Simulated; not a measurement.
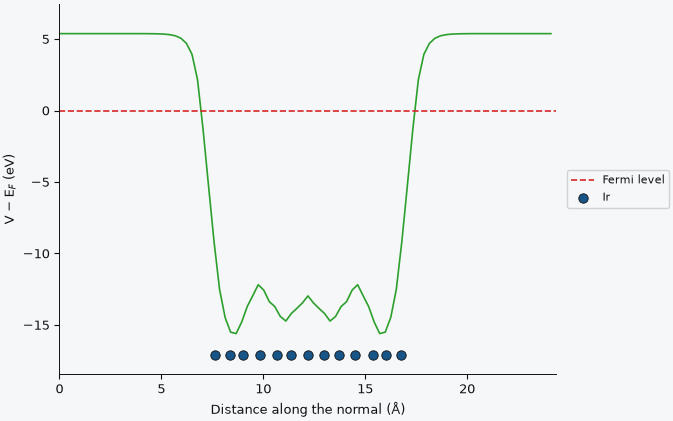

Plane-averaged electrostatic potential energy of an electron across the slab; circles at the bottom mark the heights of the atoms.

Input of the run:

```
crystal:
  lattice:
    - [2.708380993, 0.0, 0.0]
    - [0.0, 6.6341514618, 0.0]
    - [0.0, 0.0, 24.3821069722]
  atoms:
    - { symbol: Ir, position: [0.5, 0.6516903987, 0.3136953529] }
    - { symbol: Ir, position: [0.0, 0.331475394, 0.3437206292] }
    - { symbol: Ir, position: [0.5, 0.001350253, 0.3688392068] }
    - { symbol: Ir, position: [0.0, 0.6694790172, 0.4043554713] }
    - { symbol: Ir, position: [0.5, 0.3311651252, 0.4383081579] }
    - { symbol: Ir, position: [0.0, -0.001391596, 0.4667868201] }
    - { symbol: Ir, position: [0.5, 0.6666666642, 0.4999999996] }
    - { symbol: Ir, position: [0.0, 0.3347249283, 0.5332131798] }
    - { symbol: Ir, position: [0.5, 0.0021682058, 0.5616918426] }
    - { symbol: Ir, position: [0.0, 0.6638543145, 0.5956445273] }
    - { symbol: Ir, position: [0.5, 0.3319830823, 0.6311607953] }
    - { symbol: Ir, position: [0.0, 0.0018579424, 0.6562793711] }
    - { symbol: Ir, position: [0.5, 0.6816429372, 0.6863046458] }
basis:
  ecutwfc: 420
kpoints:
  mp_grid: { grid: [13, 5, 1] }
  band_path:
    path: [[0.5, 0, 0], [0, 0, 0], [0, 0.5, 0], [0.5, 0.5, 0], [0, 0, 0]]
    npoints: 12
hamiltonian:
  xc: pbesol
scf:
  occupations: { method: gaussian, width: 0.1 }
  n_extra_bands: 64
output:
  forces: true
  eigenvalues: true
  populations: true
  fatbands: true
  write_density: true
  write_potential: true
  elf: true
  volumetric_format: npy
magnetization:
  noncollinear: true
  spin_orbit: true
efield:
  axis: 3
  dipole_correction: true
  ramp_width: 0.04
```

Launched with:
```bash
dft run input.yaml --threads 8 --pin off --max-ram 15360MiB --backend cpu --events-out ev --progress --plain --runs-dir out
```

### Read off the work function of each face.

The work function is 5.38 eV, the same on both faces. The two vacuum levels agree, so the slab has no net dipole along its normal.

### How thick are slab and vacuum?

The outermost atoms are 9.1 Å apart, which leaves 15.3 Å of vacuum in a cell 24.4 Å high.

The PBEsol single point with spin-orbit coupling behind this (13 atoms in its input) took 25 min of wall time on 8 threads of Arm Neoverse V1, with a peak memory of 14 GiB. The host was shared, so the time is rough. The program was a development build.
